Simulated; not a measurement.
# 1T-SbSeBr bilayer: electron bands

1T-SbSeBr bilayer; a = 4.016 Å in the plane. The bands below were taken from a PBE calculation with spin–orbit coupling by the program (a plane-wave cutoff of 420 eV and 12 × 12 × 1 k-points). Zero is the top of the valence band.

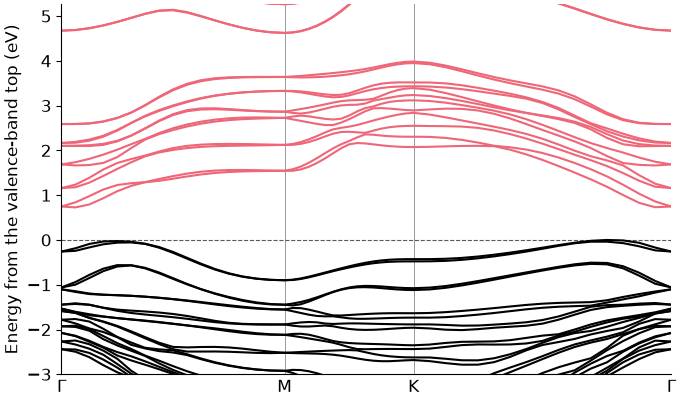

Along this path the valence-band top lies between Γ and K (about 25 % of the way from Γ) and the conduction-band bottom between Γ and M (about 6 % of the way from Γ). The gap between them is 0.73 eV and indirect; the smallest vertical gap is 0.88 eV, between Γ and M (about 13 % of the way from Γ). Another minimum, between Γ and K (about 6 % of the way from Γ), lies only 4 meV higher. Gaps from PBE tend to fall short of measured ones, often by a third or more.

```
point  highest filled (eV)  lowest empty (eV)  difference (eV)
    Γ                −0.26               0.75             1.01
    M                −0.90               1.55             2.44
    K                −0.43               2.07             2.50
```

Measured cost: 79 s on 4 threads of Intel Xeon 6975P-C (Granite Rapids), shared host (SCF and bands, PBE, spin-orbit, SbSeBr, 6 atoms, k-mesh 12×12×1, cutoff 420 eV).
